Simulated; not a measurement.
Input file:

```
crystal:
  periodic: [false, false, false]
  atoms:
    - { symbol: B, position_ang: [-0.2344, -0.6322, 0.1983] }
    - { symbol: Si, position_ang: [0.4724, 1.534, 0.1189] }
    - { symbol: O, position_ang: [-1.6033, -0.5116, 0.3296] }
    - { symbol: O, position_ang: [0.4763, -1.3777, 1.1068] }
    - { symbol: H, position_ang: [0.3021, 0.0398, -0.9978] }
    - { symbol: O, position_ang: [0.1454, -1.1601, -1.4286] }
    - { symbol: H, position_ang: [-0.4542, 2.4762, -0.5116] }
    - { symbol: H, position_ang: [0.3952, 1.7804, 1.5599] }
    - { symbol: H, position_ang: [1.8374, 1.9146, -0.2677] }
    - { symbol: H, position_ang: [-1.9815, -1.0812, 0.9975] }
    - { symbol: H, position_ang: [1.319, -1.7109, 0.8109] }
    - { symbol: H, position_ang: [-0.6744, -1.2713, -1.9161] }
basis:
  gaussian: { orbitals: def2-SVP }
hamiltonian:
  xc: pbe
  dispersion: d4
relax:
  f_tol: 0.15
  max_steps: 25
  restrain:
    - { distance: [0, 5], at: 1.5, k: 30.0 }
    - { distance: [4, 1], at: 1.42, k: 30.0 }
    - { distance: [0, 1], at: 3.25, k: 30.0 }
    - { distance: [4, 5], at: 2.27, k: 30.0 }
output:
  orbitals: {}
```

Launched as:

```sh
dft run input.yaml --threads 2 --pin off --max-ram 3072MiB --backend cpu --events-out ev --progress --plain --runs-dir out
```

The fields are those of the run's last geometry, not of the input's.

Not at a stationary point (largest force 1.9 eV/Å).

Method: RKS PBE-D4/def2-SVP.

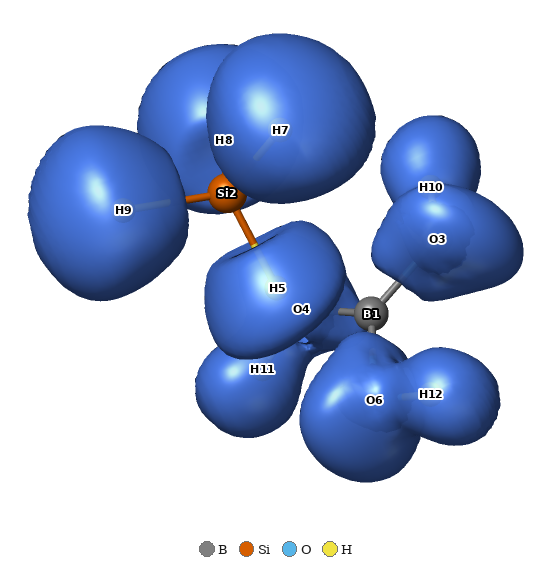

BH3O3···SiH4. Isosurface of the ELF at 0.75 (blue), seen at an oblique angle. Core shells and regions of very low density are left out.

Identify the bonds, lone pairs and shells in this picture.

At this value the surface marks out four regions around hydrogen nuclei and three joined regions spread over several atoms (H, O), in which their bonds and any lone pairs are merged.

Values along some short contacts:
B1···H5 (2.33 Å): the ELF dips to about 0.10 between them. B–O (1.37 Å): the ELF peaks at about 0.90 between the atoms, as expected for a polar covalent bond.

Time and hardware: the PBE-D4/def2-SVP relaxation behind this (12 atoms in its input) needed 14 s of wall time on 2 threads of Intel Xeon Platinum 8488C (Sapphire Rapids), with a peak memory of 0.16 GiB. The host was shared with other jobs. The program was a development build.
